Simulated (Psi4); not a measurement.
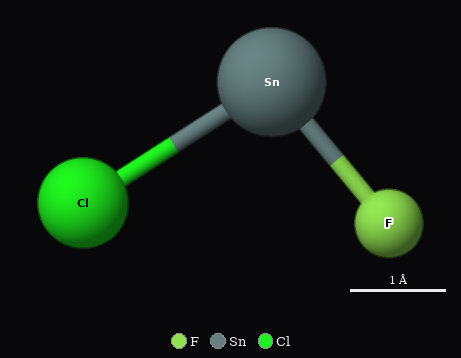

Fig. 1: The input geometry (ball-and-stick view, seen on its broad side). Sticks mark near contacts.

SnClF: stability calculation

The run: stability calculation of SnClF. Method and program: HF/3-21G, RHF (Psi4 1.11).

The geometry comes from this level: PBE0-D4/def2-TZVP.

Input file (run.py):
```python
import psi4

psi4.set_memory('1600 MB')
psi4.set_num_threads(1)
psi4.core.set_output_file('clfsn.out', False)

with open('clfsn.xyz') as f:
    atoms = ''.join(f.readlines()[2:])
m = psi4.geometry('0 1\n' + atoms + '')

options = {'basis': '3-21Gx', 'reference': 'rhf', 'stability_analysis': 'check', 'scf_type': 'pk'}
psi4.set_options(options)

energy_value, wavefunction = psi4.energy('hf', return_wfn=True)
print('E =', round(energy_value, 9))
```

File clfsn.xyz:
```
3
ClFSn
F     -1.389600     0.223100    -0.744400
Sn     0.164300     0.898100     0.190700
Cl     1.214300    -1.186000     0.540500
```

Machine: 1 thread of Intel Xeon (Granite Rapids), 64 GiB of memory available, shared host.

Launch command:
```bash
python run.py
```

Standard output:
```
QcdbException BasisSetNotFound: BasisSet::construct: Unable to find a basis set for atom 1 for key BASIS among:
  Shell Entries: ['F']
  Basis Sets: [('3-21GX', '3-21GX', None)]
  File Path: ., ., ./share/psi4/basis
  Input Blocks:

Traceback (most recent call last):
  [frames left out]
psi4.driver.qcdb.exceptions.BasisSetNotFound: BasisSet::construct: Unable to find a basis set for atom 1 for key BASIS among:
  Shell Entries: ['F']
  Basis Sets: [('3-21GX', '3-21GX', None)]
  File Path: ., ., ./share/psi4/basis
  Input Blocks:
```

What the run reported:

```tsv
quantity	value
outcome	refused by the program
```

Diagnosis:

Some settings of this run were drawn to be unusual or wrong (basis set to 3-21Gx (from 3-21G)). The program refused the input: “QcdbException BasisSetNotFound: BasisSet::construct: Unable to find a basis set for atom 1 for key BASIS among:”

The Psi4 run behind this (3 atoms in its input) lasted 0.76 s of wall time on one thread of Intel Xeon 6975P-C (Granite Rapids). The machine was shared with other jobs, which can slow a run.
